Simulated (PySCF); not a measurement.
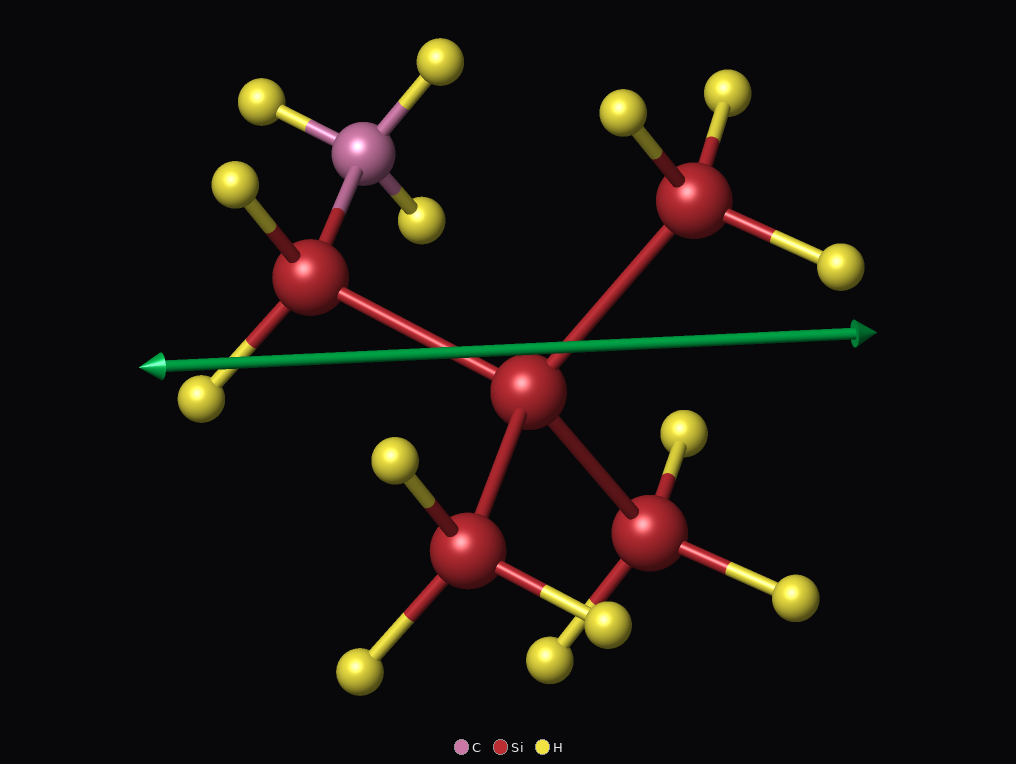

The double arrow shows the direction of the transition dipole to excited singlet state 1 (its length means nothing). Computed geometry: PBE0-D3(BJ)/def2-SVP optimisation. No frequency run is at hand to confirm it as a minimum. Method: TDDFT B3LYP/def2-SVPD, vertical, IEF-PCM tetrahydrofuran (non-equilibrium linear response), core orbitals frozen in the response (PySCF 2.14.0).

> Give its energy, strength and character.

6.21 eV (200 nm), oscillator strength 0.017, mainly HOMO → LUMO (weight 0.85); transition dipole 0.86 D.

Time and hardware: the TDDFT B3LYP/def2-SVPD run behind this (20 atoms in its input) needed 33 s (wall time) on one thread of AMD EPYC 9R14, with a peak memory of 1.2 GiB. The host was shared with other jobs, which can slow a run.
